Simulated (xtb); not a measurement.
C$_{2}$H$_{6}$GeO$_{2}$ (charge +1): energy and gradient calculation

C$_{2}$H$_{6}$GeO$_{2}$ (Ge(OMe)2), charge +1, multiplicity 2, computed with GFN1-xTB (xtb 6.7.1).

The geometry is that of the parent species in another charge or spin state. The geometry comes from this level: GFN2-xTB.

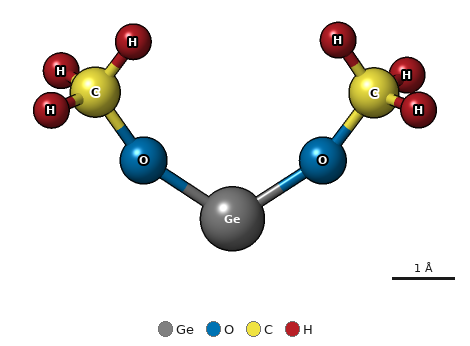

The input geometry (ball-and-stick view, seen at a tilt). Sticks mark near contacts.

**The input (input.xyz)**
```
11
start
Ge    -0.010520     0.393970    -1.852120
O      1.453470     0.113460    -0.918530
C      2.264540    -0.167160     0.193850
H      2.721070    -1.152710     0.072500
H      1.683390    -0.157680     1.120090
H      3.055670     0.584030     0.262630
O     -1.458050     0.258170    -0.863980
C     -2.262020     0.068950     0.272990
H     -2.901270     0.944830     0.413220
H     -1.652640    -0.074460     1.169560
H     -2.893640    -0.811400     0.129780
```

**File xtb.inp**
```
$chrg 1
$spin 1
$end
```

Run on 1 thread of Intel Xeon (Sapphire Rapids), 256 GiB of memory available, shared host.

Run as:
```bash
xtb input.xyz --input xtb.inp --json --gfn1 --grad --parallel 1 > xtb.out 2> xtb.err
```

**What the program printed**
```
* xtb version 6.7.1
   ID    Z sym.   atoms
    1   32 Ge     1
    2    8 O      2, 7
    3    6 C      3, 8
    4    1 H      4-6, 9-11

           -------------------------------------------------
          |                Calculation Setup                |
           -------------------------------------------------

          program call               : xtb input.xyz --input xtb.inp --json --gfn1 --grad --parallel 1
          coordinate file            : input.xyz
          omp threads                :                     1

########################################################################
[WARNING] Please study the warnings concerning your input carefully
-1- prog_main_parseArguments: The use of '--gfn1' is discouraged, please use '--gfn 1' next time
########################################################################

           -------------------------------------------------
          |                 G F N 1 - x T B                 |
           -------------------------------------------------

      * Hamiltonian:
        H0-scaling (s, p, d)           1.850000    2.250000    2.000000
        zeta-weighting                 0.000000
      * Dispersion:
        s8                             2.400000
        a1                             0.630000
        a2                             5.000000
        s9                             0.000000
      * Repulsion:
        kExp                           1.500000
        rExp                           1.000000
      * Coulomb:
        alpha                          2.000000
        third order                    atomic
        anisotropic                    false
      * Halogen bond correction:
        rad-scale                      1.300000
        damping                        0.440000

          ...................................................
          :                      SETUP                      :
          :.................................................:
          :  # basis functions                  38          :
          :  # atomic orbitals                  37          :
          :  # shells                           23          :
          :  # electrons                        29          :
          :  # halogen bonds                     0          :
          :  max. iterations                   250          :
          :  Hamiltonian                  GFN1-xTB          :
          :  restarted?                      false          :
          :  GBSA solvation                  false          :
          :  PC potential                    false          :
          :  electronic temp.          300.0000000     K    :
          :  accuracy                    1.0000000          :
          :  -> integral cutoff          0.2500000E+02      :
          :  -> integral neglect         0.1000000E-07      :
          :  -> SCF convergence          0.1000000E-05 Eh   :
          :  -> wf. convergence          0.2000000E-04 e    :
          :  Broyden damping             0.4000000          :
          :  net charge                          1          :
          :  unpaired electrons                  1          :
          ...................................................

 iter      E             dE          RMSdq      gap      omega  full diag
   1    -17.9803837 -0.179804E+02  0.645E+00    4.34       0.0  T
   2    -17.7214195  0.258964E+00  0.515E+00    4.76       1.0  T
   3    -16.7300893  0.991330E+00  0.736E+00    0.93       1.0  T
   4    -18.0928371 -0.136275E+01  0.137E+00    4.74       1.0  T
   5    -17.9539426  0.138895E+00  0.167E+00    4.79       1.0  T
   6    -18.0836609 -0.129718E+00  0.112E+00    4.41       1.0  T
   7    -18.0834186  0.242282E-03  0.106E+00    4.42       1.0  T
   8    -18.0834376 -0.189223E-04  0.103E+00    4.43       1.0  T
   9    -18.0896438 -0.620628E-02  0.841E-01    4.52       1.0  T
  10    -18.1025646 -0.129208E-01  0.505E-01    4.69       1.0  T
  11    -18.0685084  0.340562E-01  0.894E-01    4.77       1.0  T
  12    -18.1092428 -0.407343E-01  0.657E-02    4.75       1.0  T
  13    -18.1088188  0.423958E-03  0.165E-01    4.73       1.0  T
  14    -18.0945026  0.143162E-01  0.566E-01    4.77       1.0  T
  15    -18.1069030 -0.124004E-01  0.239E-01    4.76       1.0  T
  16    -18.1088502 -0.194724E-02  0.116E-01    4.75       1.0  T
  17    -18.1094361 -0.585894E-03  0.125E-02    4.74       2.4  T
  18    -18.1094362 -0.129097E-06  0.104E-02    4.73       2.9  T
  19    -18.1094214  0.148008E-04  0.210E-02    4.73       1.4  T
  20    -18.1094403 -0.188605E-04  0.543E-03    4.74       5.6  T
  21    -18.1094416 -0.124159E-05  0.157E-03    4.74      19.2  T
  22    -18.1094417 -0.114208E-06  0.360E-04    4.74      83.8  T
  23    -18.1094417 -0.479688E-08  0.196E-05    4.74    1534.9  T
  24    -18.1094417  0.119019E-09  0.536E-05    4.74     562.6  T

   *** convergence criteria satisfied after 24 iterations ***

         #    Occupation            Energy/Eh            Energy/eV
      -------------------------------------------------------------
         1        2.0000           -0.9649314             -26.2571
       ...           ...                  ...                  ...
         9        2.0000           -0.7619143             -20.7327
        10        2.0000           -0.7565838             -20.5877
        11        2.0000           -0.6648783             -18.0923
        12        2.0000           -0.6600702             -17.9614
        13        1.8889           -0.6479059             -17.6304
        14        1.7430           -0.6469384             -17.6041
        15        1.3681           -0.6454167             -17.5627 (HOMO)
        16                         -0.4713687             -12.8266 (LUMO)
        17                         -0.3887325             -10.5780
        18                         -0.3668195              -9.9817
        19                         -0.3634078              -9.8888
        20                         -0.3549100              -9.6576
       ...                                ...                  ...
        37                          0.2911667               7.9231
      -------------------------------------------------------------
                  HL-Gap            0.1740480 Eh            4.7361 eV
             Fermi-level           -0.6021614 Eh          -16.3856 eV

 SCC (total)                   0 d,  0 h,  0 min,  0.013 sec
 SCC setup                      ...        0 min,  0.000 sec (  0.714%)
 Dispersion                     ...        0 min,  0.000 sec (  0.355%)
 classical contributions        ...        0 min,  0.000 sec (  0.154%)
 integral evaluation            ...        0 min,  0.003 sec ( 19.187%)
 iterations                     ...        0 min,  0.006 sec ( 44.879%)
 molecular gradient             ...        0 min,  0.004 sec ( 33.543%)
 printout                       ...        0 min,  0.000 sec (  1.091%)

         :::::::::::::::::::::::::::::::::::::::::::::::::::::
         ::                     SUMMARY                     ::
         :::::::::::::::::::::::::::::::::::::::::::::::::::::
         :: total energy             -17.986602203628 Eh    ::
         :: gradient norm              0.042302928144 Eh/a0 ::
         :: HOMO-LUMO gap              4.736086393655 eV    ::
         ::.................................................::
         :: SCC energy               -18.109441669210 Eh    ::
         :: -> electrostatic           0.157837923677 Eh    ::
         :: repulsion energy           0.125927717048 Eh    ::
         :: dispersion energy         -0.003088251467 Eh    ::
         :: halogen bond corr.         0.000000000000 Eh    ::
         :: add. restraining           0.000000000000 Eh    ::
         :: total charge               1.000000000001 e     ::
         :::::::::::::::::::::::::::::::::::::::::::::::::::::

           -------------------------------------------------
          |                Property Printout                |
           -------------------------------------------------

    * Orbital Energies and Occupations

         #    Occupation            Energy/Eh            Energy/eV
      -------------------------------------------------------------
         1        2.0000           -0.9649314             -26.2571
       ...           ...                  ...                  ...
         3        2.0000           -0.8737635             -23.7763
         4        2.0000           -0.8415909             -22.9009
         5        2.0000           -0.7906922             -21.5158
         6        2.0000           -0.7667039             -20.8631
         7        2.0000           -0.7661958             -20.8492
         8        2.0000           -0.7625044             -20.7488
         9        2.0000           -0.7619143             -20.7327
        10        2.0000           -0.7565838             -20.5877
        11        2.0000           -0.6648783             -18.0923
        12        2.0000           -0.6600702             -17.9614
        13        1.8889           -0.6479059             -17.6304
        14        1.7430           -0.6469384             -17.6041
        15        1.3681           -0.6454167             -17.5627 (HOMO)
        16                         -0.4713687             -12.8266 (LUMO)
        17                         -0.3887325             -10.5780
        18                         -0.3668195              -9.9817
        19                         -0.3634078              -9.8888
        20                         -0.3549100              -9.6576
        21                         -0.3327012              -9.0533
        22                         -0.3039425              -8.2707
        23                         -0.2850981              -7.7579
        24                         -0.2335906              -6.3563
        25                         -0.2259766              -6.1491
        26                         -0.2139740              -5.8225
       ...                                ...                  ...
        37                          0.2911667               7.9231
      -------------------------------------------------------------
                  HL-Gap            0.1740480 Eh            4.7361 eV
             Fermi-level           -0.6021614 Eh          -16.3856 eV

  Mulliken/CM5 charges         n(s)   n(p)   n(d)
     1Ge    0.81343  0.87005   1.647  1.233  0.306
     2O    -0.39686 -0.48309   1.695  4.702  0.000
     3C     0.20447  0.08545   0.996  2.799  0.000
     4H     0.08689  0.14598   0.913  0.000  0.000
     5H     0.09513  0.15394   0.905  0.000  0.000
     6H     0.10463  0.16371   0.895  0.000  0.000
     7O    -0.39817 -0.48443   1.694  4.705  0.000
     8C     0.20450  0.08549   0.996  2.799  0.000
     9H     0.09843  0.15748   0.902  0.000  0.000
    10H     0.09742  0.15620   0.903  0.000  0.000
    11H     0.09016  0.14923   0.910  0.000  0.000

Wiberg/Mayer (AO) data.
largest (>0.10) Wiberg bond orders for each atom

 ---------------------------------------------------------------------------
     #   Z sym  total        # sym  WBO       # sym  WBO       # sym  WBO
 ---------------------------------------------------------------------------
     1  32 Ge   2.329 --     7 O    1.078     2 O    1.070
     2   8 O    2.145 --     1 Ge   1.070     3 C    0.947
     3   6 C    3.801 --     2 O    0.947     4 H    0.944     6 H    0.910
                             5 H    0.897
     4   1 H    0.977 --     3 C    0.944
     5   1 H    0.953 --     3 C    0.897
     6   1 H    0.954 --     3 C    0.910
     7   8 O    2.148 --     1 Ge   1.078     8 C    0.944
     8   6 C    3.794 --     7 O    0.944    11 H    0.938     9 H    0.921
                            10 H    0.891
     9   1 H    0.964 --     8 C    0.921
    10   1 H    0.950 --     8 C    0.891
    11   1 H    0.971 --     8 C    0.938
 ---------------------------------------------------------------------------

Topologies differ in total number of bonds
Writing topology from bond orders to xtbtopo.mol

 dipole moment from electron density (au)
     X       Y       Z
   0.0113   0.1179  -0.2840  total (Debye):    0.782

           -------------------------------------------------
          | TOTAL ENERGY              -17.986602203628 Eh   |
          | GRADIENT NORM               0.042302928144 Eh/α |
          | HOMO-LUMO GAP               4.736086393655 eV   |
           -------------------------------------------------

------------------------------------------------------------------------
------------------------------------------------------------------------
 total:
 *  cpu-time:     0 d,  0 h,  0 min,  0.020 sec
 * ratio c/w:     1.000 speedup
 SCF:
 *  cpu-time:     0 d,  0 h,  0 min,  0.013 sec
 * ratio c/w:     1.000 speedup
```

**Standard error**
```
normal termination of xtb
```

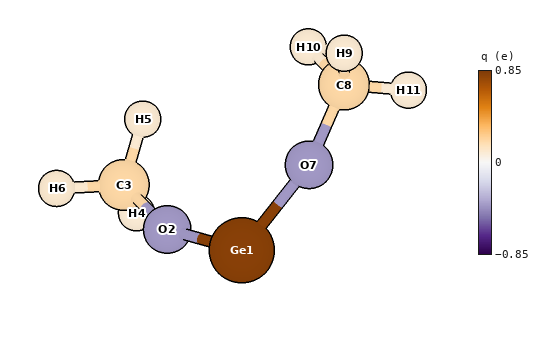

Mulliken charges, as the colour of each atom (ball-and-stick view, seen at a tilt; atoms are numbered from 1 in the order of the input). By element: Ge +0.81, O −0.40, C +0.20 and H +0.09 to +0.10 e.

**Key numbers**

| quantity | value |
| --- | --- |
| outcome | converged |
| electrons treated | 29 |
| total energy | −17.986602 hartree |
| dispersion energy | −0.003088 hartree |
| basis functions | 38 |
| largest force | 1.155 eV/Å |
| peak memory | 0.07 GiB |
